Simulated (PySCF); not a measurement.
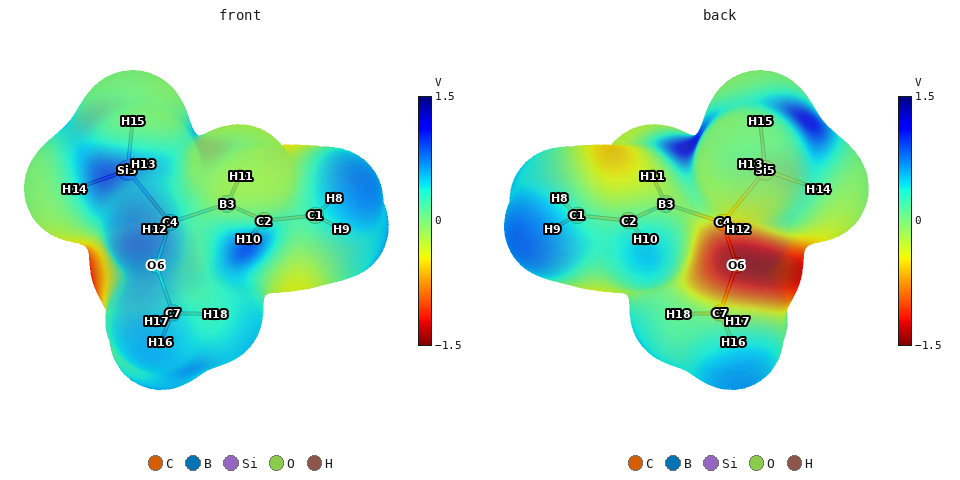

C₄H₁₁BOSi. The molecular electrostatic potential painted on the density surface at 0.002 e/bohr³, seen from the front and from behind; red is negative and blue positive.

Geometry: GFN2-xTB.

Level of theory: PBE0/pcSseg-1, SCF density, gas phase, non-relativistic in PySCF 2.14.0.

```tsv
atom	x (Å)	y (Å)	z (Å)
C	2.8765	-0.8854	-0.2463
C	1.6519	-0.4496	-0.5386
B	0.7363	0.3123	0.4494
C	-0.7723	0.4943	0.1415
Si	-1.0413	2.2135	-0.6919
O	-1.3683	-0.3305	-0.8710
C	-1.5883	-1.6485	-0.4594
H	3.3197	-0.7042	0.7207
H	3.4825	-1.4471	-0.9420
H	1.2652	-0.6826	-1.5268
H	1.1707	0.8016	1.4226
H	-1.4133	0.4761	1.0371
H	-0.3334	2.2266	-1.9700
H	-2.4828	2.3450	-0.9024
H	-0.5522	3.2878	0.1779
H	-2.0426	-2.1726	-1.2997
H	-2.2691	-1.6876	0.4031
H	-0.6481	-2.1427	-0.1807
```

**Describe the electrostatic potential map.**

The most negative region (about −1.4 V, or −32 kcal/mol for a unit charge) lies over O6, the most positive (about +1.1 V, or +25 kcal/mol for a unit charge) over B3 and Si5. O6 is a likely acceptor of a hydrogen bond.

**How polar is the molecule by this calculation?**

Its dipole moment is 1.28 D.

Timing: the PBE0/pcSseg-1 NMR shielding run behind this (18 atoms in its input) took 64 s (wall time) on one thread of Arm Neoverse N1, with a peak memory of 0.82 GiB. The host was shared, so the time is rough.
